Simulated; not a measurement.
# WS: a scan of the volume

The task, for WS: follow energy and moments against volume.

Computed with an electronic-structure code (DFT PBEsol, scalar-relativistic, plane waves, PAW, unless a step's input says otherwise).

**1. The structure to begin with**

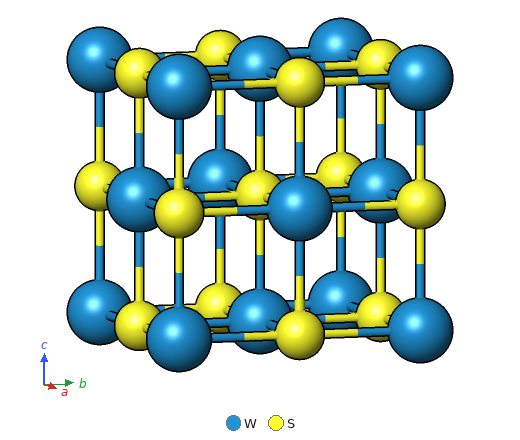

The starting structure, seen slightly off an axis (tungsten blue, sulfur yellow). Atoms on the faces are drawn again on the opposite ones. The cell drawn here is the conventional one.

Structure file:

```cif
data_structure
_symmetry_space_group_name_H-M 'P 1'
_symmetry_Int_Tables_number 1
_cell_length_a 3.4647
_cell_length_b 3.4647
_cell_length_c 3.4647
_cell_angle_alpha 60.000
_cell_angle_beta 60.000
_cell_angle_gamma 60.000
_cell_volume 29.41
loop_
_atom_site_label
_atom_site_type_symbol
_atom_site_fract_x
_atom_site_fract_y
_atom_site_fract_z
_atom_site_occupancy
W1 W 0.00000 0.00000 0.00000 1
S1 S 0.50000 0.50000 0.50000 1
```

This cell was relaxed beforehand with the same method: volume 14.70 Å³/atom, gap on the mesh none (metal).

The structure is invented: a known structure type filled with these elements, not a reported compound.

**2. V/V0 = 1.06, start: large parallel starting moments**

input.yaml

```yaml
crystal:
  lattice:
    - [0.0, 2.4979633296, 2.4979633296]
    - [2.4979633296, 0.0, 2.4979633296]
    - [2.4979633296, 2.4979633296, 0.0]
  atoms:
    - { symbol: W, position: [0.0, 0.0, 0.0], spin: 2.5 }
    - { symbol: S, position: [0.5, 0.5, 0.5] }
basis:
  ecutwfc: 420
kpoints:
  mp_grid: { grid: [14, 14, 14] }
hamiltonian:
  xc: pbesol
scf:
  occupations: { method: gaussian, width: 0.1 }
  lower_state_search: "off"
output:
  forces: true
  stress: true
  eigenvalues: true
  populations: true
  write_density: true
  write_potential: true
  elf: true
  volumetric_format: npy
magnetization:
  spin_polarized: true
```

The run is started by

```sh
dft run input.yaml --threads 1 --pin off --max-ram 2560MiB --backend cpu --events-out ev --progress --plain --runs-dir out
```

Output, shortened:

```text
Warning: RAYON_NUM_THREADS=1 ignored (pool sized by the plan → 1); use --threads N
[...]
Pseudopotentials: kind: paw
Pseudopotential: W, paw, valence charge 14, recommended cutoff 420 eV (normal), W.paw
Pseudopotential: S, paw, valence charge 6, recommended cutoff 420 eV (normal), S.paw
Functional definition: PBEsol
[...]
Crystal: 2 atoms, lattice volume = 31.174 Å³
Basis set: ecut = 420 eV, 609 PW (Γ), exchange–correlation on 48×48×48 points (8 copies of the dense FFT grid, shifted against one another)
Bands: 16, of which v1, the nominal top of the filled ones, is band 10 counted from 1 (9 counted from 0)
Symmetry: 48 space group operations
Space group: Fm-3m (ITA 225), of the structure as read, at distance tolerance 3.1e-5 Å
Magnetic group: BNS 225.116 (UNI 1618), of the structure as read, at distance tolerance 3.1e-5 Å
k-points: 104 of 2744
[...]
Starting moments: Σ|m| = 2.5 μB on 1 of 2 sites
[...]
SCF iter   1: F=—  HF=-11139.786269 eV  |F-HF|=—  |Δ(HF+E_count)|=         —  Δρ=6.90e-2 (↑6.90e-2 ↓6.08e-2)  dr2=1.81e-1  dr2_m=1.16e0  M=1.218 μB ∫|m|=1.223 μB  β_m=0.30  ethr=8.87e-4  ⟨swp⟩=1.0  Hψ=23301  notcnv=0
[...]
spin=Collinear: Kerker preconditioning applied to the charge; magnetization (m = ρ↑ − ρ↓) channel mixes plain (no charge-response kernel on spin).
[...]
spin-set hold released at iteration 8 (site moments contracting): the magnetisation degrees of freedom join the quasi-Newton model from the next iteration; the mixer history was flushed
[...]
SCF iter  16: F=-11140.158969 eV  HF=-11140.158969 eV  |F-HF|=0.00e0  |Δ(HF+E_count)|=  2.55e-11  Δρ=2.62e-7 (↑1.91e-7 ↓2.62e-7)  dr2=2.43e-11  dr2_m=8.44e-12  M=0.000 μB ∫|m|=0.000 μB  ethr=3.13e-12  ⟨swp⟩=4.3  Hψ=14469  notcnv=0
WARN: the starting moments were not kept: the SCF closed with an absolute magnetisation of 1.3e-5 μB, where they sum to 2.5 μB in size (1 site). That is at most 0.1 of that sum. Measured as dr2_m measures the in/out step, that magnetisation stands 3.9e-11 eV from none, at or under the [...]
SCF converged after 16 iterations
Magnetization: 0.0000 μB (10.0000 up, 10.0000 down)
Absolute magnetization: 0.0000 μB (∫|ρ↑−ρ↓|, with the PAW one-centre terms)
Spin contamination: 0.0000 ħ² per cell (⟨S²⟩ above its minimum at these occupations)
Per-site moments (μB) at R_I (Å): [(9.188858674436614e-6, 1.03040987346), (2.333952612783729e-7, 1.03040987346)]
Free energy (F): -11140.158969 eV
[...]
E sigma→0 (E₀):  -11140.152637 eV
Entropy (-TS):   -0.012664 eV (-6.332 meV/atom)
Fermi energy:    17.322617 eV
[...]
--- Forces (eV/Å), atoms counted from 1 ---
  atom   1  W     -0.00000000     0.00000000    -0.00000000
  atom   2  S      0.00000000     0.00000000     0.00000000
[...]
--- Stress (GPa, compression-positive) ---
      -10.955167      -0.000000       0.000000
       -0.000000     -10.955167       0.000000
        0.000000       0.000000     -10.955167
  P = ⅓ Tr σ = -10.9552 GPa (-109.552 kbar)
--- Band table (eV; the first three rows and the last of 208) ---
  k-point 0 ↑: bands = ["-57.3735", "-21.6030", "-21.6030", "-21.6030", "0.3694", "13.9746", "13.9746", "13.9746", "14.7334", "14.7334", "14.7334", "15.2511", "15.2511", "19.1458", "25.4074", "30.0568"]
[...]
--- Löwdin populations: 2 sites ---
  site symbol       q [e]    m [muB]
     0      W     13.7784     0.0000
     1      S      5.9937    -0.0000
  spilling = 0.011395 (of n_electrons = 20.000000)
```

It took 6.2 s on 1 thread of Intel Xeon 6975P-C (Granite Rapids), shared host; peak memory 0.4 GiB.

By site:

```
atom  Löwdin electrons
  W1             13.78
  S2              5.99
```

The Löwdin counts miss 0.23 of the 20 electrons, which the atomic orbitals do not span, so they are no charges.

Axes a, b and c in the maps are those of this run's conventional cell (a, b, c = 4.996, 4.996, 4.996 Å).

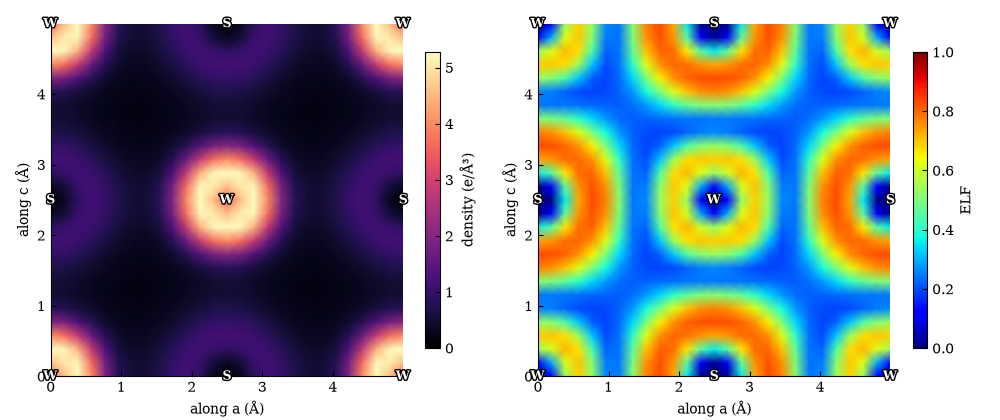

Density (left) and ELF (right) in a lattice plane of the grid's cell (edges 5.00 and 5.00 Å, at 0.000 of the third edge), which holds W and S. Only atoms in the plane are labelled. Both are smooth fields of the valence electrons: close to the nuclei they are not physical.

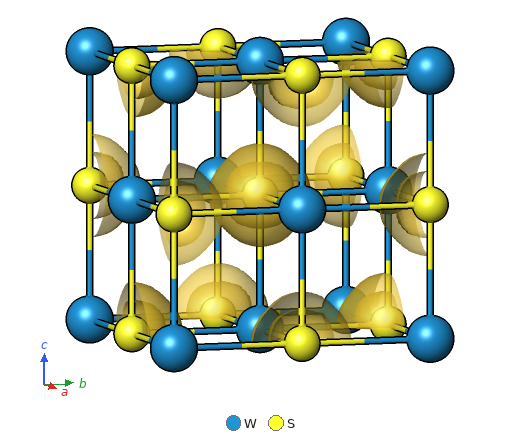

Surface of ELF = 0.77, drawn in one cell.

Outside the cores ELF peaks at 0.83 in the shell around S, 0.8 Å from S.

Read-out: -5570.0763 eV/atom at zero smearing, pressure -10.96 GPa and no gap on the mesh. The moments have vanished. The log warns that the starting moments were lost.

**3. V/V0 = 1.12, start: large parallel starting moments**

Edit input.yaml of step 2 so:

```diff
@@ -2,5 +2,5 @@
   lattice:
-    - [0.0, 2.4979633296, 2.4979633296]
-    - [2.4979633296, 0.0, 2.4979633296]
-    - [2.4979633296, 2.4979633296, 0.0]
+    - [0.0, 2.544232393, 2.544232393]
+    - [2.544232393, 0.0, 2.544232393]
+    - [2.544232393, 2.544232393, 0.0]
   atoms:
```

The run is started by

```sh
dft run input.yaml --threads 1 --pin off --max-ram 2560MiB --backend cpu --events-out ev --progress --plain --runs-dir out
```

Output, shortened:

```text
Warning: RAYON_NUM_THREADS=1 ignored (pool sized by the plan → 1); use --threads N
[...]
Pseudopotentials: kind: paw
Pseudopotential: W, paw, valence charge 14, recommended cutoff 420 eV (normal), W.paw
Pseudopotential: S, paw, valence charge 6, recommended cutoff 420 eV (normal), S.paw
Functional definition: PBEsol
[...]
Crystal: 2 atoms, lattice volume = 32.938 Å³
Basis set: ecut = 420 eV, 645 PW (Γ), exchange–correlation on 50×50×50 points (8 copies of the dense FFT grid, shifted against one another)
Bands: 16, of which v1, the nominal top of the filled ones, is band 10 counted from 1 (9 counted from 0)
Symmetry: 48 space group operations
Space group: Fm-3m (ITA 225), of the structure as read, at distance tolerance 3.2e-5 Å
Magnetic group: BNS 225.116 (UNI 1618), of the structure as read, at distance tolerance 3.2e-5 Å
k-points: 104 of 2744
[...]
Starting moments: Σ|m| = 2.5 μB on 1 of 2 sites
[...]
WARN: the starting moments were not kept: the SCF closed with an absolute magnetisation of 1.1e-5 μB, where they sum to 2.5 μB in size (1 site). That is at most 0.1 of that sum. Measured as dr2_m measures the in/out step, that magnetisation stands 2.7e-11 eV from none, at or under the [...]
Spin contamination: 0.0000 ħ² per cell (⟨S²⟩ above its minimum at these occupations)
Per-site moments (μB) at R_I (Å): [(7.828206746148152e-6, 1.0494958621125001), (2.661217001408276e-7, 1.0494958621125001)]
Free energy (F): -11139.993245 eV
[...]
E sigma→0 (E₀):  -11139.986663 eV
Entropy (-TS):   -0.013164 eV (-6.582 meV/atom)
Fermi energy:    16.194647 eV
[...]
--- Forces (eV/Å), atoms counted from 1 ---
  atom   1  W     -0.00000000     0.00000000     0.00000000
  atom   2  S      0.00000000    -0.00000000     0.00000000
[...]
--- Stress (GPa, compression-positive) ---
      -18.688427       0.000000       0.000000
        0.000000     -18.688427      -0.000000
        0.000000      -0.000000     -18.688427
  P = ⅓ Tr σ = -18.6884 GPa (-186.884 kbar)
--- Band table (eV; the first three rows and the last of 208) ---
  k-point 0 ↑: bands = ["-58.5221", "-22.7332", "-22.7332", "-22.7332", "-0.3364", "12.9140", "12.9140", "12.9140", "13.8450", "13.8450", "13.8450", "14.3094", "14.3094", "17.5541", "24.3529", "28.5080"]
[...]
--- Löwdin populations: 2 sites ---
  site symbol       q [e]    m [muB]
     0      W     13.7392     0.0000
     1      S      6.0464    -0.0000
  spilling = 0.010719 (of n_electrons = 20.000000)
```

Wall time 6 s (1 thread of Intel Xeon 6975P-C (Granite Rapids), shared host); peak memory 0.41 GiB.

By site:

```
atom  Löwdin electrons
  W1             13.74
  S2              6.05
```

The Löwdin counts miss 0.21 of the 20 electrons, which the atomic orbitals do not span, so they are no charges.

Axes a, b and c in the maps are those of this run's conventional cell (a, b, c = 5.088, 5.088, 5.088 Å).

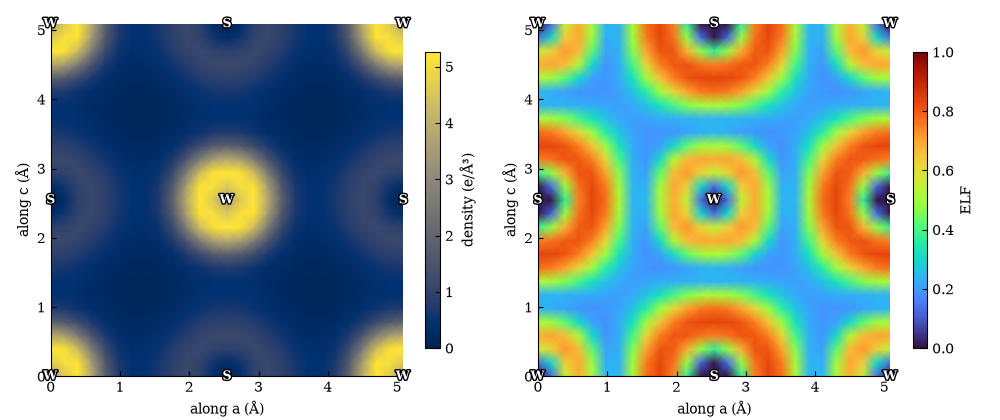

Density (left) and ELF (right) in a lattice plane of the grid's cell (edges 5.09 and 5.09 Å, at 0.000 of the third edge), which holds W and S. Only atoms in the plane are labelled. Both are smooth fields of the valence electrons: close to the nuclei they are not physical.

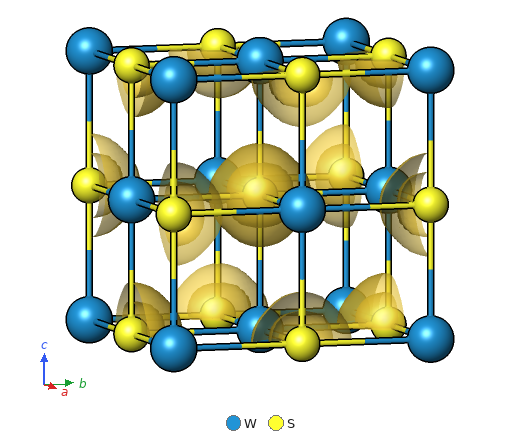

Surface of ELF = 0.77, drawn in one cell.

Maxima of ELF outside the ion cores: 0.83 in the shell around S, 0.8 Å from S.

This run gives -5569.9933 eV/atom at zero smearing, pressure -18.69 GPa and no gap on the mesh. The moments have vanished. The log warns that the starting moments were lost.

**4. V/V0 = 1.2, start: large parallel starting moments**

Edit input.yaml of step 3 so:

```diff
@@ -2,5 +2,5 @@
   lattice:
-    - [0.0, 2.544232393, 2.544232393]
-    - [2.544232393, 0.0, 2.544232393]
-    - [2.544232393, 2.544232393, 0.0]
+    - [0.0, 2.6034216904, 2.6034216904]
+    - [2.6034216904, 0.0, 2.6034216904]
+    - [2.6034216904, 2.6034216904, 0.0]
   atoms:
@@ -22,6 +22,2 @@
   populations: true
-  write_density: true
-  write_potential: true
-  elf: true
-  volumetric_format: npy
 magnetization:
```

The run is started by

```sh
dft run input.yaml --threads 1 --pin off --max-ram 2560MiB --backend cpu --events-out ev --progress --plain --runs-dir out
```

Output, shortened:

```text
Warning: RAYON_NUM_THREADS=1 ignored (pool sized by the plan → 1); use --threads N
[...]
Pseudopotentials: kind: paw
Pseudopotential: W, paw, valence charge 14, recommended cutoff 420 eV (normal), W.paw
Pseudopotential: S, paw, valence charge 6, recommended cutoff 420 eV (normal), S.paw
Functional definition: PBEsol
[...]
Crystal: 2 atoms, lattice volume = 35.291 Å³
Basis set: ecut = 420 eV, 701 PW (Γ), exchange–correlation on 50×50×50 points (8 copies of the dense FFT grid, shifted against one another)
Bands: 16, of which v1, the nominal top of the filled ones, is band 10 counted from 1 (9 counted from 0)
Symmetry: 48 space group operations
Space group: Fm-3m (ITA 225), of the structure as read, at distance tolerance 3.3e-5 Å
Magnetic group: BNS 225.116 (UNI 1618), of the structure as read, at distance tolerance 3.3e-5 Å
k-points: 104 of 2744
[...]
Starting moments: Σ|m| = 2.5 μB on 1 of 2 sites
[...]
WARN: the starting moments were not kept: the SCF closed with an absolute magnetisation of 4.8e-6 μB, where they sum to 2.5 μB in size (1 site). That is at most 0.1 of that sum. Measured as dr2_m measures the in/out step, that magnetisation stands 4.7e-12 eV from none, at or under the [...]
Spin contamination: 0.0000 ħ² per cell (⟨S²⟩ above its minimum at these occupations)
Per-site moments (μB) at R_I (Å): [(-3.356517333139147e-6, 1.07391144729), (-4.6461917356035555e-8, 1.07391144729)]
Free energy (F): -11139.664794 eV
[...]
E sigma→0 (E₀):  -11139.657669 eV
Entropy (-TS):   -0.014251 eV (-7.125 meV/atom)
Fermi energy:    14.851164 eV
[...]
--- Forces (eV/Å), atoms counted from 1 ---
  atom   1  W     -0.00000000     0.00000000    -0.00000000
  atom   2  S      0.00000000    -0.00000000    -0.00000000
[...]
--- Stress (GPa, compression-positive) ---
      -25.484366       0.000000       0.000000
        0.000000     -25.484366      -0.000000
        0.000000      -0.000000     -25.484366
  P = ⅓ Tr σ = -25.4844 GPa (-254.844 kbar)
--- Band table (eV; the first three rows and the last of 208) ---
  k-point 0 ↑: bands = ["-59.8909", "-24.0818", "-24.0818", "-24.0818", "-1.1745", "11.6634", "11.6634", "11.6634", "12.7771", "12.7771", "12.7771", "13.1815", "13.1815", "15.6840", "23.0875", "26.6765"]
[...]
--- Löwdin populations: 2 sites ---
  site symbol       q [e]    m [muB]
     0      W     13.6933    -0.0000
     1      S      6.1084     0.0000
  spilling = 0.009911 (of n_electrons = 20.000000)
```

Wall time 11 s (1 thread of Intel Xeon 6975P-C (Granite Rapids), shared host); peak memory 0.41 GiB.

Result: -5569.8288 eV/atom at zero smearing, pressure -25.48 GPa and no gap on the mesh. The moments have vanished. The log warns that the starting moments were lost.

(Continued in part 2 of 2.)
